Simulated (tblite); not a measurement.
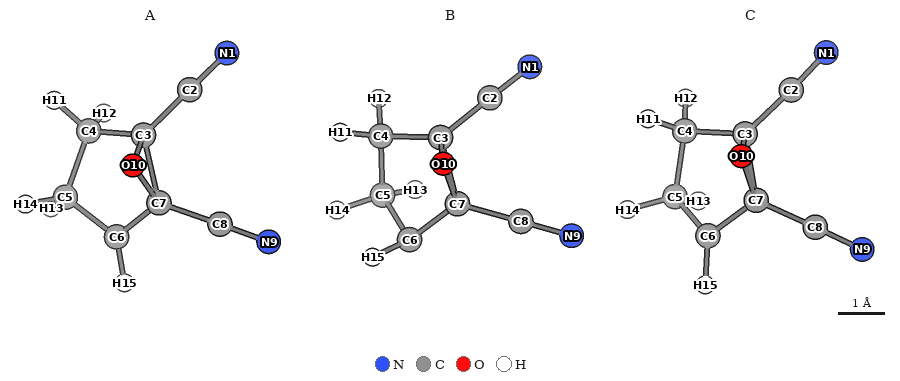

3 geometries from one relaxation of C₇H₅N₂O (multiplicity 2), in shuffled order. Style: ball-and-stick. Shown at a tilt.

Method: tblite 0.8.0, GFN2-xTB geometry optimisation, gas phase. 

Q: Put them in the order of the run, from the start to the converged end.

A: B, C, A. They are steps 0, 25, 88, at +21.7 kcal/mol, +4.55 kcal/mol relative to the last. Over 88 geometry steps the energy falls by 21.7 kcal/mol. The largest move after the best rigid fit is that of H15, 1.72 Å. Largest moves by element: H 1.72 Å, N 0.60 Å, C 0.50 Å, O 0.26 Å. Among the contacts that change: C4–C5 1.490 → 1.545 Å, C6–C7 1.491 → 1.440 Å, C7–O10 1.385 → 1.425 Å, C2–C3 1.455 → 1.421 Å. Bond angles that change, for instance: C5–C6–H15 108.2° → 125.4°, C7–C6–H15 115.5° → 123.7°, C5–C6–C7 104.4° → 110.5°. Cost: 0.61 s on 1 thread of Arm Neoverse V1, on a shared host.
